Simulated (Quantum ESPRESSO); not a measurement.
# Tuning the work function of Al(100), part 7 of 8

Wanted: work-function changes of Al(100) along a row of adsorbates.

Quantum ESPRESSO 7.5; plane-wave DFT, PBE, GBRV ultrasoft pseudopotentials.

So far. Step 9 (SCF with pw.x, O overlayer): Inside the slab this potential holds the local part of the pseudopotentials, which can be repulsive at the nuclei; only its value in the vacuum has a meaning of its own. Step 10 (Projected density of states, O overlayer): The atomic orbitals miss 1.3 % of the occupied states; for empty states the projections can miss much more.

### Step 11. Relaxing the ions, Cl overlayer

System of this step: Al(100), 5 layers, one monolayer of Cl on hollow sites. The cell holds 6 atoms: 5 Al and 1 Cl. Cell: a = 2.864 Å, b = 2.864 Å, c = 27.100 Å, α = 90.0°, β = 90.0°, γ = 90.0°. It derives from Al. Vacuum lies along c.

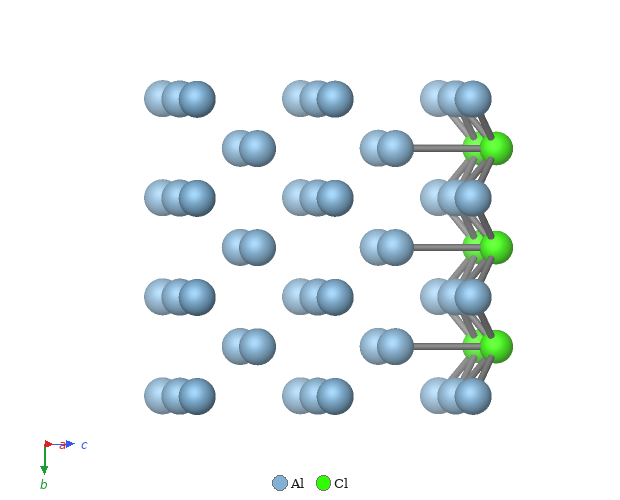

The cell of this step (aluminium light blue, chlorine green). 2×3×1 cells are drawn. Some periodic images of atoms are drawn too.

Cl.relax.in

```
&control
  prefix = 'Cl.relax'
  outdir = './out'
  pseudo_dir = './pseudo'
  nstep = 40
  forc_conv_thr = 0.001
  calculation = 'relax'
/
&system
  ibrav = 0
  nat = 6
  ntyp = 2
  ecutwfc = 40
  ecutrho = 200
  occupations = 'smearing'
  smearing = 'mv'
  degauss = 0.02
/
&electrons
  conv_thr = 1e-07
  mixing_beta = 0.4
  electron_maxstep = 120
  mixing_mode = 'local-TF'
/
&ions
/
ATOMIC_SPECIES
  Al  26.9815  al_pbe_v1.uspp.F.UPF
  Cl  35.4500  cl_pbe_v1.4.uspp.F.UPF
CELL_PARAMETERS angstrom
  2.86378246380552 0.00000000000000 0.00000000000000
  0.00000000000000 2.86378246380552 0.00000000000000
  0.00000000000000 0.00000000000000 27.10000000000000
ATOMIC_POSITIONS crystal
  Al  0.000000000000 0.000000000000 0.306273062731 0 0 0
  Al  0.500000000000 0.500000000000 0.380996309963 0 0 0
  Al  0.000000000000 0.000000000000 0.455719557196 0 0 0
  Al  0.500000000000 0.500000000000 0.530442804428
  Al  0.000000000000 0.000000000000 0.605166051661
  Cl  0.500000000000 0.500000000000 0.639629396203
K_POINTS automatic
  8 8 1 0 0 0
```

On the command line:

```
> OMP_NUM_THREADS=1 mpirun -n 2 pw.x -nk 2 -in Cl.relax.in > Cl.relax.out
```

Output:

```text
[banner, memory and clock lines left out]
Program PWSCF v.7.5 starts
[...]
Message from routine setup:
[...]
number of electrons       =        22.00
     number of Kohn-Sham states=           15
     kinetic-energy cutoff     =      40.0000  Ry
     charge density cutoff     =     200.0000  Ry
[...]
number of k points=    15  Marzari-Vanderbilt smearing, width (Ry)=  0.0200
[...]
Dense  grid:    71623 G-vectors     FFT dimensions: (  25,  25, 240)
[...]
negative rho (up, down):  1.287E-02 0.000E+00
     Starting wfcs are   24 randomized atomic wfcs
[...]
negative rho (up, down):  1.279E-02 0.000E+00
[...]
estimated scf accuracy    <       1.25593675 Ry
[...]
negative rho (up, down):  1.759E-02 0.000E+00
[...]
estimated scf accuracy    <       0.88818862 Ry
[...]
negative rho (up, down):  1.258E-02 0.000E+00
[...]
estimated scf accuracy    <       0.05209830 Ry
[...]
negative rho (up, down):  1.259E-02 0.000E+00
[...]
estimated scf accuracy    <       0.03935599 Ry
[...]
negative rho (up, down):  1.264E-02 0.000E+00
[...]
estimated scf accuracy    <       0.01836088 Ry
[...]
negative rho (up, down):  1.293E-02 0.000E+00
[...]
estimated scf accuracy    <       0.00798879 Ry
[...]
negative rho (up, down):  1.290E-02 0.000E+00
[...]
estimated scf accuracy    <       0.00279681 Ry
[...]
negative rho (up, down):  1.642E-02 0.000E+00
[...]
estimated scf accuracy    <       0.00258811 Ry
[...]
negative rho (up, down):  1.724E-02 0.000E+00
[...]
estimated scf accuracy    <       0.00270046 Ry
[...]
negative rho (up, down):  1.807E-02 0.000E+00
[...]
estimated scf accuracy    <       0.00111503 Ry
[...]
negative rho (up, down):  1.736E-02 0.000E+00
[...]
estimated scf accuracy    <       0.00030072 Ry
[...]
negative rho (up, down):  1.390E-02 0.000E+00
[...]
estimated scf accuracy    <       0.00012870 Ry
[...]
negative rho (up, down):  1.371E-02 0.000E+00
[...]
estimated scf accuracy    <       0.00006530 Ry
[...]
negative rho (up, down):  1.305E-02 0.000E+00
[...]
estimated scf accuracy    <       0.00001111 Ry
[...]
negative rho (up, down):  1.289E-02 0.000E+00
[...]
estimated scf accuracy    <       0.00000214 Ry
[...]
negative rho (up, down):  1.279E-02 0.000E+00
[...]
estimated scf accuracy    <       0.00000048 Ry
[...]
negative rho (up, down):  1.279E-02 0.000E+00
[...]
estimated scf accuracy    <       0.00000023 Ry
[...]
negative rho (up, down):  1.275E-02 0.000E+00
[...]
the Fermi energy is     1.9255 ev
!    total energy              =     -66.70167240 Ry
     estimated scf accuracy    <       0.00000004 Ry
     smearing contrib. (-TS)   =       0.00011020 Ry
     internal energy E=F+TS    =     -66.70178260 Ry
[...]
one-electron contribution =    -591.21486112 Ry
     hartree contribution      =     301.28030417 Ry
     xc contribution           =     -31.14727963 Ry
     ewald contribution        =     254.38005398 Ry
     convergence has been achieved in  18 iterations
     negative rho (up, down):  1.275E-02 0.000E+00
[...]
Total force =     0.272459     Total SCF correction =     0.000477
[...]
negative rho (up, down):  1.344E-02 0.000E+00
[...]
negative rho (up, down):  1.359E-02 0.000E+00
[...]
estimated scf accuracy    <       0.00836589 Ry
[...]
negative rho (up, down):  1.393E-02 0.000E+00
[...]
estimated scf accuracy    <       0.00383445 Ry
[...]
negative rho (up, down):  1.376E-02 0.000E+00
[...]
estimated scf accuracy    <       0.00014984 Ry
[...]
negative rho (up, down):  1.378E-02 0.000E+00
[...]
estimated scf accuracy    <       0.00006074 Ry
[...]
negative rho (up, down):  1.375E-02 0.000E+00
[...]
estimated scf accuracy    <       0.00001671 Ry
[...]
negative rho (up, down):  1.368E-02 0.000E+00
[...]
estimated scf accuracy    <       0.00000203 Ry
[...]
negative rho (up, down):  1.342E-02 0.000E+00
[...]
estimated scf accuracy    <       0.00000114 Ry
[...]
negative rho (up, down):  1.342E-02 0.000E+00
[...]
estimated scf accuracy    <       0.00000076 Ry
[...]
negative rho (up, down):  1.339E-02 0.000E+00
[...]
estimated scf accuracy    <       0.00000017 Ry
[...]
negative rho (up, down):  1.336E-02 0.000E+00
[...]
estimated scf accuracy    <       0.00000012 Ry
[...]
negative rho (up, down):  1.336E-02 0.000E+00
[...]
the Fermi energy is     1.8203 ev
!    total energy              =     -66.76704162 Ry
     estimated scf accuracy    <       0.00000001 Ry
     smearing contrib. (-TS)   =      -0.00038863 Ry
     internal energy E=F+TS    =     -66.76665300 Ry
[...]
one-electron contribution =    -582.24915239 Ry
     hartree contribution      =     296.86259792 Ry
     xc contribution           =     -31.08747228 Ry
     ewald contribution        =     249.70737375 Ry
     convergence has been achieved in  11 iterations
     negative rho (up, down):  1.336E-02 0.000E+00
[...]
Total force =     0.207409     Total SCF correction =     0.000069
[...]
negative rho (up, down):  1.420E-02 0.000E+00
[...]
negative rho (up, down):  1.436E-02 0.000E+00
[...]
estimated scf accuracy    <       0.07949050 Ry
[...]
negative rho (up, down):  1.572E-02 0.000E+00
[...]
estimated scf accuracy    <       0.04757623 Ry
[...]
negative rho (up, down):  1.563E-02 0.000E+00
[...]
estimated scf accuracy    <       0.00135055 Ry
[...]
negative rho (up, down):  1.591E-02 0.000E+00
[...]
estimated scf accuracy    <       0.00082715 Ry
[...]
negative rho (up, down):  1.574E-02 0.000E+00
[...]
estimated scf accuracy    <       0.00011138 Ry
[...]
negative rho (up, down):  1.525E-02 0.000E+00
[...]
estimated scf accuracy    <       0.00006139 Ry
[...]
negative rho (up, down):  1.460E-02 0.000E+00
[...]
estimated scf accuracy    <       0.00003990 Ry
[...]
negative rho (up, down):  1.427E-02 0.000E+00
[...]
estimated scf accuracy    <       0.00000579 Ry
[...]
negative rho (up, down):  1.408E-02 0.000E+00
[...]
estimated scf accuracy    <       0.00000270 Ry
[...]
negative rho (up, down):  1.391E-02 0.000E+00
[...]
estimated scf accuracy    <       0.00000087 Ry
[...]
negative rho (up, down):  1.384E-02 0.000E+00
[...]
estimated scf accuracy    <       0.00000020 Ry
[...]
negative rho (up, down):  1.385E-02 0.000E+00
[...]
the Fermi energy is     1.2069 ev
!    total energy              =     -66.82972661 Ry
     estimated scf accuracy    <          8.1E-10 Ry
     smearing contrib. (-TS)   =      -0.00076075 Ry
     internal energy E=F+TS    =     -66.82896586 Ry
[...]
one-electron contribution =    -551.19770187 Ry
     hartree contribution      =     281.50282294 Ry
     xc contribution           =     -30.94717214 Ry
     ewald contribution        =     233.81308521 Ry
     convergence has been achieved in  12 iterations
     negative rho (up, down):  1.418E-02 0.000E+00
[...]
Total force =     0.008748     Total SCF correction =     0.000042
[...]
negative rho (up, down):  1.421E-02 0.000E+00
[...]
negative rho (up, down):  1.420E-02 0.000E+00
[...]
estimated scf accuracy    <       0.00018483 Ry
[...]
negative rho (up, down):  1.417E-02 0.000E+00
[...]
estimated scf accuracy    <       0.00010721 Ry
[...]
negative rho (up, down):  1.417E-02 0.000E+00
[...]
estimated scf accuracy    <       0.00000663 Ry
[...]
negative rho (up, down):  1.421E-02 0.000E+00
[...]
estimated scf accuracy    <       0.00000493 Ry
[...]
negative rho (up, down):  1.420E-02 0.000E+00
[...]
estimated scf accuracy    <       0.00000382 Ry
[...]
negative rho (up, down):  1.419E-02 0.000E+00
[...]
estimated scf accuracy    <       0.00000062 Ry
[...]
negative rho (up, down):  1.419E-02 0.000E+00
[...]
estimated scf accuracy    <       0.00000018 Ry
[...]
negative rho (up, down):  1.420E-02 0.000E+00
[...]
estimated scf accuracy    <       0.00000002 Ry
[...]
negative rho (up, down):  1.421E-02 0.000E+00
[...]
estimated scf accuracy    <          7.1E-09 Ry
[...]
negative rho (up, down):  1.421E-02 0.000E+00
[...]
the Fermi energy is     1.2265 ev
!    total energy              =     -66.82985152 Ry
     estimated scf accuracy    <          2.5E-09 Ry
     smearing contrib. (-TS)   =      -0.00074127 Ry
     internal energy E=F+TS    =     -66.82911025 Ry
[...]
one-electron contribution =    -550.83290935 Ry
     hartree contribution      =     281.31888798 Ry
     xc contribution           =     -30.94653286 Ry
     ewald contribution        =     233.63144398 Ry
     convergence has been achieved in  10 iterations
     negative rho (up, down):  1.421E-02 0.000E+00
[...]
Total force =     0.008206     Total SCF correction =     0.000073
[...]
negative rho (up, down):  1.426E-02 0.000E+00
[...]
negative rho (up, down):  1.424E-02 0.000E+00
[...]
estimated scf accuracy    <       0.00013831 Ry
[...]
negative rho (up, down):  1.421E-02 0.000E+00
[...]
estimated scf accuracy    <       0.00008002 Ry
[...]
negative rho (up, down):  1.420E-02 0.000E+00
[...]
estimated scf accuracy    <       0.00000799 Ry
[...]
negative rho (up, down):  1.422E-02 0.000E+00
[...]
estimated scf accuracy    <       0.00000960 Ry
[...]
negative rho (up, down):  1.423E-02 0.000E+00
[...]
estimated scf accuracy    <       0.00000235 Ry
[...]
negative rho (up, down):  1.423E-02 0.000E+00
[...]
estimated scf accuracy    <       0.00000023 Ry
[...]
negative rho (up, down):  1.424E-02 0.000E+00
[...]
estimated scf accuracy    <       0.00000006 Ry
[...]
negative rho (up, down):  1.424E-02 0.000E+00
[...]
estimated scf accuracy    <       0.00000004 Ry
[...]
negative rho (up, down):  1.424E-02 0.000E+00
[...]
estimated scf accuracy    <       0.00000002 Ry
[...]
negative rho (up, down):  1.425E-02 0.000E+00
[...]
estimated scf accuracy    <          4.7E-09 Ry
[...]
negative rho (up, down):  1.425E-02 0.000E+00
[...]
estimated scf accuracy    <          3.6E-09 Ry
[...]
negative rho (up, down):  1.425E-02 0.000E+00
[...]
estimated scf accuracy    <          1.3E-09 Ry
[...]
negative rho (up, down):  1.425E-02 0.000E+00
[...]
the Fermi energy is     1.2453 ev
!    total energy              =     -66.82999449 Ry
     estimated scf accuracy    <          6.7E-11 Ry
     smearing contrib. (-TS)   =      -0.00070146 Ry
     internal energy E=F+TS    =     -66.82929303 Ry
[...]
one-electron contribution =    -550.16767770 Ry
     hartree contribution      =     280.98525008 Ry
     xc contribution           =     -30.94501369 Ry
     ewald contribution        =     233.29814827 Ry
     convergence has been achieved in  13 iterations
     negative rho (up, down):  1.425E-02 0.000E+00
[...]
Total force =     0.009174     Total SCF correction =     0.000008
[...]
negative rho (up, down):  1.418E-02 0.000E+00
[...]
negative rho (up, down):  1.417E-02 0.000E+00
[...]
estimated scf accuracy    <       0.00007863 Ry
[...]
negative rho (up, down):  1.413E-02 0.000E+00
[...]
estimated scf accuracy    <       0.00003962 Ry
[...]
negative rho (up, down):  1.412E-02 0.000E+00
[...]
estimated scf accuracy    <       0.00000397 Ry
[...]
negative rho (up, down):  1.413E-02 0.000E+00
[...]
estimated scf accuracy    <       0.00000695 Ry
[...]
negative rho (up, down):  1.414E-02 0.000E+00
[...]
estimated scf accuracy    <       0.00000147 Ry
[...]
negative rho (up, down):  1.414E-02 0.000E+00
[...]
estimated scf accuracy    <       0.00000007 Ry
[...]
negative rho (up, down):  1.415E-02 0.000E+00
[...]
estimated scf accuracy    <       0.00000002 Ry
[...]
negative rho (up, down):  1.415E-02 0.000E+00
[...]
estimated scf accuracy    <          8.1E-09 Ry
[...]
negative rho (up, down):  1.415E-02 0.000E+00
[...]
estimated scf accuracy    <          2.5E-09 Ry
[...]
negative rho (up, down):  1.416E-02 0.000E+00
[...]
the Fermi energy is     1.2596 ev
!    total energy              =     -66.83017544 Ry
     estimated scf accuracy    <          8.0E-10 Ry
     smearing contrib. (-TS)   =      -0.00065031 Ry
     internal energy E=F+TS    =     -66.82952513 Ry
[...]
one-electron contribution =    -549.00573677 Ry
     hartree contribution      =     280.40476795 Ry
     xc contribution           =     -30.94190561 Ry
     ewald contribution        =     232.71334930 Ry
     convergence has been achieved in  10 iterations
     negative rho (up, down):  1.416E-02 0.000E+00
[...]
Total force =     0.010132     Total SCF correction =     0.000043
[...]
negative rho (up, down):  1.440E-02 0.000E+00
[...]
negative rho (up, down):  1.437E-02 0.000E+00
[...]
estimated scf accuracy    <       0.00018660 Ry
[...]
negative rho (up, down):  1.432E-02 0.000E+00
[...]
estimated scf accuracy    <       0.00008621 Ry
[...]
negative rho (up, down):  1.432E-02 0.000E+00
[...]
estimated scf accuracy    <       0.00000241 Ry
[...]
negative rho (up, down):  1.432E-02 0.000E+00
[...]
estimated scf accuracy    <       0.00000074 Ry
[...]
negative rho (up, down):  1.431E-02 0.000E+00
[...]
estimated scf accuracy    <       0.00000019 Ry
[...]
negative rho (up, down):  1.432E-02 0.000E+00
[...]
estimated scf accuracy    <       0.00000025 Ry
[...]
negative rho (up, down):  1.432E-02 0.000E+00
[...]
estimated scf accuracy    <       0.00000005 Ry
[...]
negative rho (up, down):  1.433E-02 0.000E+00
[...]
estimated scf accuracy    <          6.2E-09 Ry
[...]
negative rho (up, down):  1.433E-02 0.000E+00
[...]
the Fermi energy is     1.2743 ev
!    total energy              =     -66.83046429 Ry
     estimated scf accuracy    <          7.3E-10 Ry
     smearing contrib. (-TS)   =      -0.00057825 Ry
     internal energy E=F+TS    =     -66.82988604 Ry
[...]
one-electron contribution =    -546.67658980 Ry
     hartree contribution      =     279.24265370 Ry
     xc contribution           =     -30.93529907 Ry
     ewald contribution        =     231.53934913 Ry
     convergence has been achieved in   9 iterations
     negative rho (up, down):  1.433E
```

Wall time 4.8 min (2 MPI ranks of Intel Xeon Platinum 8375C at 2.90GHz (Ice Lake), shared host); peak memory 0.46 GiB; 9.6 min of CPU time.

Step by step:

| step | energy less that of the first step (eV) | largest force (eV/Å) |
| --- | --- | --- |
| 1 | 0.0000 | 5.1999 |
| 2 | -0.8894 | 3.9976 |
| 3 | -1.4864 | 1.9589 |
| 4 | -1.6878 | 0.6763 |
| 5 | -1.7168 | 0.4263 |
| 6 | -1.7289 | 0.4176 |
| 7 | -1.7370 | 0.3564 |
| 8 | -1.7423 | 0.1820 |
| 9 | -1.7440 | 0.1731 |
| 10 | -1.7459 | 0.1906 |
| 11 | -1.7484 | 0.1860 |
| 12 | -1.7523 | 0.1733 |
| 13 | -1.7569 | 0.1456 |
| 14 | -1.7592 | 0.0898 |
| 15 | -1.7597 | 0.0327 |
| 16 | -1.7597 | 0.0021 |

The atoms that moved most (Å):

| atom | dx | dy | dz | length |
| --- | --- | --- | --- | --- |
| Cl6 | 0.000 | 0.000 | 0.558 | 0.558 |
| Al5 | 0.000 | 0.000 | -0.154 | 0.154 |
| Al4 | 0.000 | 0.000 | -0.050 | 0.050 |

The relaxed structure:

```cif
data_structure
_symmetry_space_group_name_H-M 'P 1'
_symmetry_Int_Tables_number 1
_cell_length_a 2.8638
_cell_length_b 2.8638
_cell_length_c 27.1000
_cell_angle_alpha 90.000
_cell_angle_beta 90.000
_cell_angle_gamma 90.000
_cell_volume 222.25
loop_
_atom_site_label
_atom_site_type_symbol
_atom_site_fract_x
_atom_site_fract_y
_atom_site_fract_z
_atom_site_occupancy
Al1 Al 0.00000 0.00000 0.30627 1
Al2 Al 0.50000 0.50000 0.38100 1
Al3 Al 0.00000 0.00000 0.45572 1
Al4 Al 0.50000 0.50000 0.52861 1
Al5 Al 0.00000 0.00000 0.59948 1
Cl6 Cl 0.50000 0.50000 0.66023 1
```

The relaxation lowers the energy by 293 meV an atom. On the free atoms the largest force ends at 0.002 eV/Å.

This step gave:

```
free energy  : -909.2822 eV
Fermi energy : 1.264 eV
```

(Part 7 of 8 ends here.)

[Logs are printed without paths, hosts, clocks, repeated set-up lines and the standing remarks that a program may print on its own settings, such as how far it seeks lower states.]

[Hosts, paths, dates, database ids (printed as entryN), source tags and the programs' standing remarks are cut or masked in the printed files.]

[Maps of the electrostatic potential energy from the unnamed code leave out the sawtooth potential of an applied field or a dipole correction, so their vacuum need not be flat; planar profiles and work functions include it.]
